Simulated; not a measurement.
# The potential step between two gates: 1T-NiTe2 bilayer, AA

Two oppositely charged gates put a neutral stack in a displacement field D. The voltage between them is D/ε₀ times an electrical distance, shorter than the real one because the stack screens.

**Method.** Plane waves with PAW datasets (the program's set soft_2), PBE-D3(BJ); isolated slab, charged sheets 5 Å from the outer atoms behind model barriers, atoms held. Voltages count from the uncharged case.

| run | D/ε₀ (V/nm) | step in an electron's potential, upper less lower gate (eV) |
| --- | --- | --- |
| run 1 | −1.810 | −1.317 |
| run 2 | 0.000 | 0.000 |
| run 3 | 0.905 | 0.658 |
| run 4 | 1.810 | 1.317 |
| run 5 | 2.714 | 1.975 |
| run 6 | 3.619 | ? |

Q: Estimate the withheld value from the rows shown.

A least-squares line through the 5 rows shown has slope 0.7277 and intercept −0.0001; no row lies more than 0.001 eV off it. The size of the slope, 0.728 nm, is the electrical distance; the sheets are 1.791 nm apart, and screening reaches beyond the outer atoms. At 3.619 it gives 0.7277 × 3.619 + (−0.0001) = 2.633 eV, beyond the rows fitted. Rounding and scatter of the rows alone allow about ±0.001 eV there.

The run itself gives 2.633 eV: a miss of 0.000 eV, or 0.0 % of the value. Screening stays linear to within 1 % over this range.

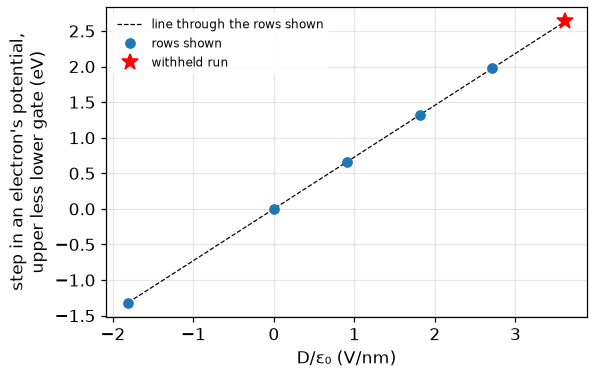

The fit and the withheld run.

**Limits.** The gates are model sheets, not atoms. Spin-orbit coupling is left out, which changes the bands of elements this heavy.

Wall times in the study that this comes from, which may hold more runs than are used here (PBE-D3(BJ), NiTe2, 6 atoms, cutoff 420 eV), all on 4 threads of Arm Neoverse V1, shared host:

| run | k-mesh | runs | wall time |
| --- | --- | --- | --- |
| cell relaxation | 12×12×1 | 1 | 99 s |
| SCF, bands and DOS | 24×24×1 | 3 | 2.1 to 2.4 min each |
| SCF and bands | 24×24×1 | 3 | 2.3 to 2.4 min each |
